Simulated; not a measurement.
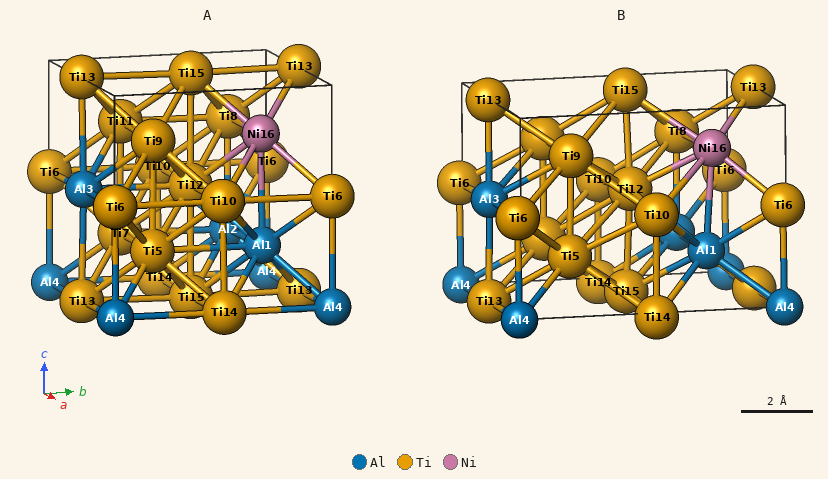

Two geometries of solid Ti$_{11}$Al$_{4}$Ni (a generated structure, set up in P1) (coarse preliminary run), drawn at one scale. One is the start of a relaxation, the other its converged end. A ball-and-stick model of the cell of the calculation (origin shifted), seen slightly off an axis.

Method: DFT PBE, scalar-relativistic, plane waves, PAW. Set-up: plane-wave cutoff 420 eV; k-point mesh 2 × 2 × 2; occupations gaussian; smearing width 0.1 eV; mesh shifted by (0.5, 0.5, 0.5); collinear spin; cell and atoms relaxed; force threshold 0.04 eV/Å; at most 50 steps.

Q: Which one is relaxed?

A: Structure B is the relaxed one. Case: elements placed on the bcc lattice at random. The largest move relative to the cell is that of Ti12, 0.26 Å along [1 1 2]. Largest moves by element: Ti 0.26 Å, Ni 0.22 Å, Al 0.15 Å. The drawn cell changes as follows: a 6.450 → 5.744 Å (−10.9 %), b 6.450 → 7.875 Å (+22.1 %), c 6.450 → 5.784 Å (−10.3 %), β 90.0° → 92.2°; the volume changes by −2.6 %. Near-neighbour distances that change, for instance: Al3–Ti12 3.162 → 4.149 Å, Ti6–Ti10 3.198 → 4.106 Å, Al4–Ti14 3.233 → 4.105 Å, Ti13–Ti15 3.245 → 4.096 Å. The space group stays P1 (No. 1). The energy falls by 1.279 eV per cell of the calculation in 11 accepted moves (15 points after the start). The largest force component goes from 0.81 to 0.038 eV/Å. The pressure goes from −1.68 to 0.04 GPa. The line search rejected the trial steps at points 7, 13 of the run. The SCF was repeated twice at an unchanged geometry on a basis and grid sized afresh for the cell, which shifted the energy by 0.114 eV per cell of the calculation at most. The program noted that the starting moments weren't kept. The run may lie on a higher electronic state than the lowest, so the end point isn't shown to be the ground-state structure. Cost: 5.3 min on 4 threads of Intel(R) Xeon(R) Platinum 8488C (Sapphire Rapids) (shared host), peak memory 1.3 GiB.

Limits of the set-up: the k-point mesh is coarse for a cell with partly filled bands.
